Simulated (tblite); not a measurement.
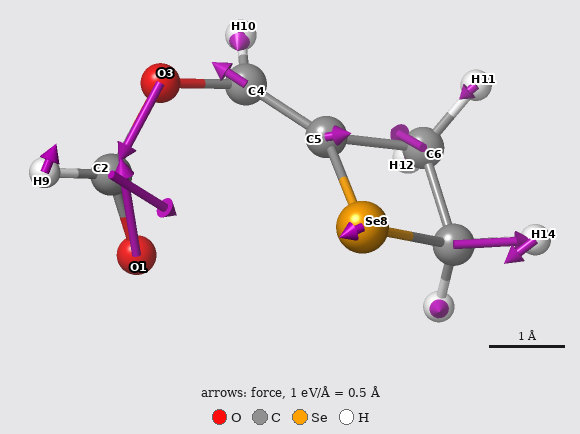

Starting geometry of C5H6O2Se with the computed forces as purple arrows. A ball-and-stick model, seen at a tilt.

Computed with tblite, GFN2-xTB geometry optimisation, gas phase. 

Is this structure relaxed? If not, where do the atoms go?

Answer. It isn't relaxed: the largest force vector, on an O atom, is 2.83 eV/Å. The final displacements have little in common with the starting forces (cosine between the two patterns 0.18). The largest move after the best rigid fit is that of the Se atom, 1.03 Å. By element the largest moves are Se 1.03 Å, O 0.84 Å, H 0.74 Å, C 0.36 Å. Among the contacts that change: O–Se 3.246 → 2.634 Å, C–O 1.405 → 1.311 Å, C–Se 1.936 → 1.992 Å, C–H 1.125 → 1.087 Å. Among the angles between lasting bonds that change: O–C–H 116.4° → 108.3°, O–C–C 123.5° → 130.2°, C–O–C 117.3° → 123.8°. Among other motions, torsion angles change about C–O by about 50°, C–C by about 25°, C–C by about 20°. The energy falls by 15.3 kcal/mol in 69 geometry steps. Cost: 1 s on 1 thread of Intel(R) Xeon(R) Processor @ 2.70GHz (shared host).
